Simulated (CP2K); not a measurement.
# Core excitations of urea, part 2 of 3

Wanted: line positions and strengths at the O K and C K edges of urea.

CP2K 2026.2; core excitations of urea by linear-response TDDFT with core-valence separation.

So far. Step 2 (Geometry): The optimisation converged. Bond lengths (Å): N1–C2 1.393, C2–N3 1.392, C2–O4 1.232, N–H 1.015. Step 4 (GW2X correction, O K edge): Against PBEh(45%) in aug-cc-pVDZ, the leading line moves by +4.84 eV, to 532.88 eV.

## 6. GW2X correction, C K edge

Level of this step: core excitations by linear-response TDDFT with core-valence separation, all-electron GAPW, PBEh(45%), GW2X correction of the core level (CP2K).

Changed: GW2X switched on. The orbitals of the earlier run with this functional and basis are copied in, so most of the SCF is skipped.

File run.inp:

```
&GLOBAL
  PROJECT mol
  RUN_TYPE ENERGY
  PRINT_LEVEL LOW
  PREFERRED_DIAG_LIBRARY SCALAPACK
&END GLOBAL
&FORCE_EVAL
  &DFT
    BASIS_SET_FILE_NAME EMSL_BASIS_SETS
    POTENTIAL_FILE_NAME POTENTIAL
    AUTO_BASIS RI_XAS MEDIUM
    CHARGE 0
    &MGRID
      CUTOFF 300
      REL_CUTOFF 50
      NGRIDS 5
    &END MGRID
    &QS
      METHOD GAPW
    &END QS
    &POISSON
      PERIODIC NONE
      PSOLVER WAVELET
    &END POISSON
    &SCF
      SCF_GUESS RESTART
      EPS_SCF 1.0E-07
      MAX_SCF 60
    &END SCF
    &XC
      &XC_FUNCTIONAL
        &HYB_GGA_XC_PBEH
          _BETA 0.45
        &END HYB_GGA_XC_PBEH
      &END XC_FUNCTIONAL
      &HF
        FRACTION 0.45
        &MEMORY
          MAX_MEMORY 3000
        &END MEMORY
      &END HF
    &END XC
    &XAS_TDP
      &DONOR_STATES
        DEFINE_EXCITED BY_INDEX
        ATOM_LIST 2
        STATE_TYPES 1s
        N_SEARCH 4
        LOCALIZE
      &END DONOR_STATES
      TAMM_DANCOFF T
      N_EXCITED 30
      GRID C 150 200
      &KERNEL
        RI_REGION 3
        &XC_FUNCTIONAL
          &HYB_GGA_XC_PBEH
            _BETA 0.45
          &END HYB_GGA_XC_PBEH
        &END XC_FUNCTIONAL
        &EXACT_EXCHANGE
          FRACTION 0.45
        &END EXACT_EXCHANGE
      &END KERNEL
      &GW2X
      &END GW2X
    &END XAS_TDP
    &LOCALIZE
    &END LOCALIZE
  &END DFT
  &SUBSYS
    &CELL
      ABC 12 12 12
      PERIODIC NONE
    &END CELL
    &TOPOLOGY
      &CENTER_COORDINATES
      &END CENTER_COORDINATES
    &END TOPOLOGY
    &COORD
      N     0.960771   -0.175346    0.691949
      C     0.094750    0.455763   -0.197687
      N    -1.053646   -0.271354   -0.496850
      O     0.322920    1.565492   -0.681050
      H     0.968995   -1.190276    0.719904
      H     1.878069    0.257325    0.728868
      H    -1.765462    0.283788   -0.960289
      H    -1.406397   -0.925392    0.195154
    &END COORD
    &KIND N
      BASIS_SET aug-cc-pVDZ
      POTENTIAL ALL
    &END KIND
    &KIND C
      BASIS_SET aug-cc-pVDZ
      POTENTIAL ALL
    &END KIND
    &KIND O
      BASIS_SET aug-cc-pVDZ
      POTENTIAL ALL
    &END KIND
    &KIND H
      BASIS_SET aug-cc-pVDZ
      POTENTIAL ALL
    &END KIND
  &END SUBSYS
&END FORCE_EVAL
```

Command:

```sh
$ OMP_NUM_THREADS=2 cp2k.psmp -i run.inp -o run.out
```

Numbers of over 12 decimals in the logs are rounded to 6 here.

The program printed:

```text
 [... SCF ...]
 Total energy:                                              -225.069341
 [...]
  # Start of calculations for donor state of type 1s for atom   2 of kind C
    The following localized MO(s) have been associated with the donor state(s)
    based on the overlap with the components of a minimal STO basis:
                                             Spin   MO index     overlap(sum)
                                                1          4          1.00498
[...]
3                        0.005894
      Final GW2X shift for this donor MO (eV):   6.672509
    Calculations done:
    First singlet XAS excitation energy (eV):                290.996867
    Ionization potentials for XPS (GW2X):                    296.355505
  !===========================================================================!
  !     End of TDDFPT driven X-rays absorption spectroscopy calculations      !
  !===========================================================================!
 ENERGY| Total FORCE_EVAL ( QS ) energy [hartree]           -224.017844
```

It took 13 s on 2 threads of Arm Neoverse V1, shared host; peak memory 1.3 GiB.

The closing ENERGY line (-224.018 Ha) differs from the SCF total energy (-225.069 Ha); it is printed after the GW2X step and isn't used here.

Against PBEh(45%) in aug-cc-pVDZ, the leading line moves by +6.68 eV, to 291.00 eV.

| atom | GW2X shift (eV) | core ionisation energy (eV) | leading line (eV) | term value (eV) |
| --- | --- | --- | --- | --- |
| C2 | 6.67 | 296.36 | 291.00 | 5.36 |

## 7. Another functional, O K edge

Changed: functional from PBEh(45%) to PBEh(60%).

File run.inp:

```
&GLOBAL
  PROJECT mol
  RUN_TYPE ENERGY
  PRINT_LEVEL LOW
  PREFERRED_DIAG_LIBRARY SCALAPACK
&END GLOBAL
&FORCE_EVAL
  &DFT
    BASIS_SET_FILE_NAME EMSL_BASIS_SETS
    POTENTIAL_FILE_NAME POTENTIAL
    AUTO_BASIS RI_XAS MEDIUM
    CHARGE 0
    &MGRID
      CUTOFF 300
      REL_CUTOFF 50
      NGRIDS 5
    &END MGRID
    &QS
      METHOD GAPW
    &END QS
    &POISSON
      PERIODIC NONE
      PSOLVER WAVELET
    &END POISSON
    &SCF
      SCF_GUESS ATOMIC
      EPS_SCF 1.0E-07
      MAX_SCF 60
    &END SCF
    &XC
      &XC_FUNCTIONAL
        &HYB_GGA_XC_PBEH
          _BETA 0.60
        &END HYB_GGA_XC_PBEH
      &END XC_FUNCTIONAL
      &HF
        FRACTION 0.6
        &MEMORY
          MAX_MEMORY 3000
        &END MEMORY
      &END HF
    &END XC
    &XAS_TDP
      &DONOR_STATES
        DEFINE_EXCITED BY_INDEX
        ATOM_LIST 4
        STATE_TYPES 1s
        N_SEARCH 4
        LOCALIZE
      &END DONOR_STATES
      TAMM_DANCOFF T
      N_EXCITED 30
      GRID O 150 200
      &KERNEL
        RI_REGION 3
        &XC_FUNCTIONAL
          &HYB_GGA_XC_PBEH
            _BETA 0.60
          &END HYB_GGA_XC_PBEH
        &END XC_FUNCTIONAL
        &EXACT_EXCHANGE
          FRACTION 0.6
        &END EXACT_EXCHANGE
      &END KERNEL
    &END XAS_TDP
    &LOCALIZE
    &END LOCALIZE
  &END DFT
  &SUBSYS
    &CELL
      ABC 12 12 12
      PERIODIC NONE
    &END CELL
    &TOPOLOGY
      &CENTER_COORDINATES
      &END CENTER_COORDINATES
    &END TOPOLOGY
    &COORD
      N     0.960771   -0.175346    0.691949
      C     0.094750    0.455763   -0.197687
      N    -1.053646   -0.271354   -0.496850
      O     0.322920    1.565492   -0.681050
      H     0.968995   -1.190276    0.719904
      H     1.878069    0.257325    0.728868
      H    -1.765462    0.283788   -0.960289
      H    -1.406397   -0.925392    0.195154
    &END COORD
    &KIND N
      BASIS_SET aug-cc-pVDZ
      POTENTIAL ALL
    &END KIND
    &KIND C
      BASIS_SET aug-cc-pVDZ
      POTENTIAL ALL
    &END KIND
    &KIND O
      BASIS_SET aug-cc-pVDZ
      POTENTIAL ALL
    &END KIND
    &KIND H
      BASIS_SET aug-cc-pVDZ
      POTENTIAL ALL
    &END KIND
  &END SUBSYS
&END FORCE_EVAL
```

The program printed:

```text
 [... SCF ...]
 Total energy:                                              -225.077044
 [...]
  # Start of calculations for donor state of type 1s for atom   4 of kind O
    The following localized MO(s) have been associated with the donor state(s)
    based on the overlap with the components of a minimal STO basis:
                                             Spin   MO index     overlap(sum)
                                                1          1          0.99705
    The next best overlap for spin 1 is 0.00000 for MO with index    1
    Mulliken population analysis retricted to the associated MO(s) yields:
                                                  Spin  MO index     charge
                                                     1         1      0.997
    Calculations done:
    First singlet XAS excitation energy (eV):                533.903767
  !===========================================================================!
  !     End of TDDFPT driven X-rays absorption spectroscopy calculations      !
  !===========================================================================!
 ENERGY| Total FORCE_EVAL ( QS ) energy [hartree]           -225.077044
```

Run time: 36 s. Hardware: 2 threads; peak memory 1.3 GiB; 61 s of CPU time.

Against PBEh(45%) in aug-cc-pVDZ, the leading line moves by +5.86 eV, to 533.90 eV; the strength of O4's goes from 0.0345 to 0.0398. The next line of O4 over the strength cut lies 4.00 eV higher, against 2.87.

## 8. Another functional, C K edge

Changed: functional from PBEh(45%) to PBE.

File run.inp:

```
&GLOBAL
  PROJECT mol
  RUN_TYPE ENERGY
  PRINT_LEVEL LOW
  PREFERRED_DIAG_LIBRARY SCALAPACK
&END GLOBAL
&FORCE_EVAL
  &DFT
    BASIS_SET_FILE_NAME EMSL_BASIS_SETS
    POTENTIAL_FILE_NAME POTENTIAL
    AUTO_BASIS RI_XAS MEDIUM
    CHARGE 0
    &MGRID
      CUTOFF 300
      REL_CUTOFF 50
      NGRIDS 5
    &END MGRID
    &QS
      METHOD GAPW
    &END QS
    &POISSON
      PERIODIC NONE
      PSOLVER WAVELET
    &END POISSON
    &SCF
      SCF_GUESS ATOMIC
      EPS_SCF 1.0E-07
      MAX_SCF 60
    &END SCF
    &XC
      &XC_FUNCTIONAL
        &PBE
        &END PBE
      &END XC_FUNCTIONAL
    &END XC
    &XAS_TDP
      &DONOR_STATES
        DEFINE_EXCITED BY_INDEX
        ATOM_LIST 2
        STATE_TYPES 1s
        N_SEARCH 4
        LOCALIZE
      &END DONOR_STATES
      TAMM_DANCOFF T
      N_EXCITED 30
      GRID C 150 200
      &KERNEL
        RI_REGION 3
        &XC_FUNCTIONAL
          &PBE
          &END PBE
        &END XC_FUNCTIONAL
      &END KERNEL
    &END XAS_TDP
    &LOCALIZE
    &END LOCALIZE
  &END DFT
  &SUBSYS
    &CELL
      ABC 12 12 12
      PERIODIC NONE
    &END CELL
    &TOPOLOGY
      &CENTER_COORDINATES
      &END CENTER_COORDINATES
    &END TOPOLOGY
    &COORD
      N     0.960771   -0.175346    0.691949
      C     0.094750    0.455763   -0.197687
      N    -1.053646   -0.271354   -0.496850
      O     0.322920    1.565492   -0.681050
      H     0.968995   -1.190276    0.719904
      H     1.878069    0.257325    0.728868
      H    -1.765462    0.283788   -0.960289
      H    -1.406397   -0.925392    0.195154
    &END COORD
    &KIND N
      BASIS_SET aug-cc-pVDZ
      POTENTIAL ALL
    &END KIND
    &KIND C
      BASIS_SET aug-cc-pVDZ
      POTENTIAL ALL
    &END KIND
    &KIND O
      BASIS_SET aug-cc-pVDZ
      POTENTIAL ALL
    &END KIND
    &KIND H
      BASIS_SET aug-cc-pVDZ
      POTENTIAL ALL
    &END KIND
  &END SUBSYS
&END FORCE_EVAL
```

The program printed:

```text
 [... SCF ...]
 Total energy:                                              -225.059121
 [...]
  # Start of calculations for donor state of type 1s for atom   2 of kind C
    The following localized MO(s) have been associated with the donor state(s)
    based on the overlap with the components of a minimal STO basis:
                                             Spin   MO index     overlap(sum)
                                                1          4          1.00815
    The next best overlap for spin 1 is 0.00000 for MO with index    1
    Mulliken population analysis retricted to the associated MO(s) yields:
                                                  Spin  MO index     charge
                                                     1         4      1.010
    Calculations done:
    First singlet XAS excitation energy (eV):                271.594370
  !===========================================================================!
  !     End of TDDFPT driven X-rays absorption spectroscopy calculations      !
  !===========================================================================!
 ENERGY| Total FORCE_EVAL ( QS ) energy [hartree]           -225.059121
```

It took 24 s on 2 threads; peak memory 0.98 GiB.

For C2 the rule picks another line of the list in the two runs, so no shift is given.

## 9. Another basis, O K edge

Changed: basis from aug-cc-pVDZ to 6-31G*.

File run.inp:

```
&GLOBAL
  PROJECT mol
  RUN_TYPE ENERGY
  PRINT_LEVEL LOW
  PREFERRED_DIAG_LIBRARY SCALAPACK
&END GLOBAL
&FORCE_EVAL
  &DFT
    BASIS_SET_FILE_NAME EMSL_BASIS_SETS
    POTENTIAL_FILE_NAME POTENTIAL
    AUTO_BASIS RI_XAS MEDIUM
    CHARGE 0
    &MGRID
      CUTOFF 300
      REL_CUTOFF 50
      NGRIDS 5
    &END MGRID
    &QS
      METHOD GAPW
    &END QS
    &POISSON
      PERIODIC NONE
      PSOLVER WAVELET
    &END POISSON
    &SCF
      SCF_GUESS ATOMIC
      EPS_SCF 1.0E-07
      MAX_SCF 60
    &END SCF
    &XC
      &XC_FUNCTIONAL
        &HYB_GGA_XC_PBEH
          _BETA 0.45
        &END HYB_GGA_XC_PBEH
      &END XC_FUNCTIONAL
      &HF
        FRACTION 0.45
        &MEMORY
          MAX_MEMORY 3000
        &END MEMORY
      &END HF
    &END XC
    &XAS_TDP
      &DONOR_STATES
        DEFINE_EXCITED BY_INDEX
        ATOM_LIST 4
        STATE_TYPES 1s
        N_SEARCH 4
        LOCALIZE
      &END DONOR_STATES
      TAMM_DANCOFF T
      N_EXCITED 30
      GRID O 150 200
      &KERNEL
        RI_REGION 3
        &XC_FUNCTIONAL
          &HYB_GGA_XC_PBEH
            _BETA 0.45
          &END HYB_GGA_XC_PBEH
        &END XC_FUNCTIONAL
        &EXACT_EXCHANGE
          FRACTION 0.45
        &END EXACT_EXCHANGE
      &END KERNEL
    &END XAS_TDP
    &LOCALIZE
    &END LOCALIZE
  &END DFT
  &SUBSYS
    &CELL
      ABC 12 12 12
      PERIODIC NONE
    &END CELL
    &TOPOLOGY
      &CENTER_COORDINATES
      &END CENTER_COORDINATES
    &END TOPOLOGY
    &COORD
      N     0.960771   -0.175346    0.691949
      C     0.094750    0.455763   -0.197687
      N    -1.053646   -0.271354   -0.496850
      O     0.322920    1.565492   -0.681050
      H     0.968995   -1.190276    0.719904
      H     1.878069    0.257325    0.728868
      H    -1.765462    0.283788   -0.960289
      H    -1.406397   -0.925392    0.195154
    &END COORD
    &KIND N
      BASIS_SET 6-31G*
      POTENTIAL ALL
    &END KIND
    &KIND C
      BASIS_SET 6-31G*
      POTENTIAL ALL
    &END KIND
    &KIND O
      BASIS_SET 6-31G*
      POTENTIAL ALL
    &END KIND
    &KIND H
      BASIS_SET 6-31G*
      POTENTIAL ALL
    &END KIND
  &END SUBSYS
&END FORCE_EVAL
```

The program printed:

```text
 [... SCF ...]
 Total energy:                                              -225.016257
 [...]
  # Start of calculations for donor state of type 1s for atom   4 of kind O
    The following localized MO(s) have been associated with the donor state(s)
    based on the overlap with the components of a minimal STO basis:
                                             Spin   MO index     overlap(sum)
                                                1          1          0.99816
    The next best overlap for spin 1 is 0.00000 for MO with index    1
    Mulliken population analysis retricted to the associated MO(s) yields:
                                                  Spin  MO index     charge
                                                     1         1      0.999
    Calculations done:
    First singlet XAS excitation energy (eV):                528.095277
  !===========================================================================!
  !     End of TDDFPT driven X-rays absorption spectroscopy calculations      !
  !===========================================================================!
 ENERGY| Total FORCE_EVAL ( QS ) energy [hartree]           -225.016257
```

Elapsed: 21 s, on 2 threads; peak memory 1 GiB.

Against PBEh(45%) in aug-cc-pVDZ, the leading line moves by +0.06 eV, to 528.10 eV. The next line of O4 over the strength cut lies 4.07 eV higher, against 2.87.

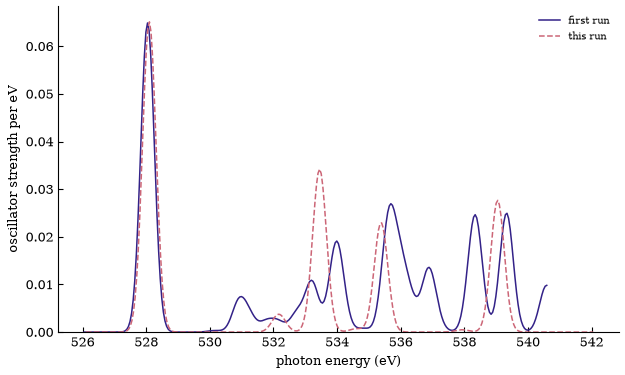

This run beside the first.

## 10. Another basis, C K edge

Changed: basis from aug-cc-pVDZ to 6-31G*. The orbitals of the earlier run with this functional and basis are copied in, so most of the SCF is skipped.

File run.inp:

```
&GLOBAL
  PROJECT mol
  RUN_TYPE ENERGY
  PRINT_LEVEL LOW
  PREFERRED_DIAG_LIBRARY SCALAPACK
&END GLOBAL
&FORCE_EVAL
  &DFT
    BASIS_SET_FILE_NAME EMSL_BASIS_SETS
    POTENTIAL_FILE_NAME POTENTIAL
    AUTO_BASIS RI_XAS MEDIUM
    CHARGE 0
    &MGRID
      CUTOFF 300
      REL_CUTOFF 50
      NGRIDS 5
    &END MGRID
    &QS
      METHOD GAPW
    &END QS
    &POISSON
      PERIODIC NONE
      PSOLVER WAVELET
    &END POISSON
    &SCF
      SCF_GUESS RESTART
      EPS_SCF 1.0E-07
      MAX_SCF 60
    &END SCF
    &XC
      &XC_FUNCTIONAL
        &HYB_GGA_XC_PBEH
          _BETA 0.45
        &END HYB_GGA_XC_PBEH
      &END XC_FUNCTIONAL
      &HF
        FRACTION 0.45
        &MEMORY
          MAX_MEMORY 3000
        &END MEMORY
      &END HF
    &END XC
    &XAS_TDP
      &DONOR_STATES
        DEFINE_EXCITED BY_INDEX
        ATOM_LIST 2
        STATE_TYPES 1s
        N_SEARCH 4
        LOCALIZE
      &END DONOR_STATES
      TAMM_DANCOFF T
      N_EXCITED 30
      GRID C 150 200
      &KERNEL
        RI_REGION 3
        &XC_FUNCTIONAL
          &HYB_GGA_XC_PBEH
            _BETA 0.45
          &END HYB_GGA_XC_PBEH
        &END XC_FUNCTIONAL
        &EXACT_EXCHANGE
          FRACTION 0.45
        &END EXACT_EXCHANGE
      &END KERNEL
    &END XAS_TDP
    &LOCALIZE
    &END LOCALIZE
  &END DFT
  &SUBSYS
    &CELL
      ABC 12 12 12
      PERIODIC NONE
    &END CELL
    &TOPOLOGY
      &CENTER_COORDINATES
      &END CENTER_COORDINATES
    &END TOPOLOGY
    &COORD
      N     0.960771   -0.175346    0.691949
      C     0.094750    0.455763   -0.197687
      N    -1.053646   -0.271354   -0.496850
      O     0.322920    1.565492   -0.681050
      H     0.968995   -1.190276    0.719904
      H     1.878069    0.257325    0.728868
      H    -1.765462    0.283788   -0.960289
      H    -1.406397   -0.925392    0.195154
    &END COORD
    &KIND N
      BASIS_SET 6-31G*
      POTENTIAL ALL
    &END KIND
    &KIND C
      BASIS_SET 6-31G*
      POTENTIAL ALL
    &END KIND
    &KIND O
      BASIS_SET 6-31G*
      POTENTIAL ALL
    &END KIND
    &KIND H
      BASIS_SET 6-31G*
      POTENTIAL ALL
    &END KIND
  &END SUBSYS
&END FORCE_EVAL
```

The program printed:

```text
 [... SCF ...]
 Total energy:                                              -225.016257
 [...]
  # Start of calculations for donor state of type 1s for atom   2 of kind C
    The following localized MO(s) have been associated with the donor state(s)
    based on the overlap with the components of a minimal STO basis:
                                             Spin   MO index     overlap(sum)
                                                1          4          1.00039
    The next best overlap for spin 1 is 0.00000 for MO with index    1
    Mulliken population analysis retricted to the associated MO(s) yields:
                                                  Spin  MO index     charge
                                                     1         4      1.001
    Calculations done:
    First singlet XAS excitation energy (eV):                284.547361
  !===========================================================================!
  !     End of TDDFPT driven X-rays absorption spectroscopy calculations      !
  !===========================================================================!
 ENERGY| Total FORCE_EVAL ( QS ) energy [hartree]           -225.016257
```

Elapsed: 5.6 s, on 2 threads; peak memory 1 GiB; 8.2 s of CPU time.

[end of part 2 of 3]

[Banner, clock and machine lines of the logs are left out without a mark of their own.]

[Logs are printed without paths, hosts, clocks, repeated set-up lines and the standing remarks that a program may print on its own settings, such as how far it seeks lower states.]

[Hosts, paths, dates, database ids (printed as entryN), source tags and the programs' standing remarks are cut or masked in the printed files.]
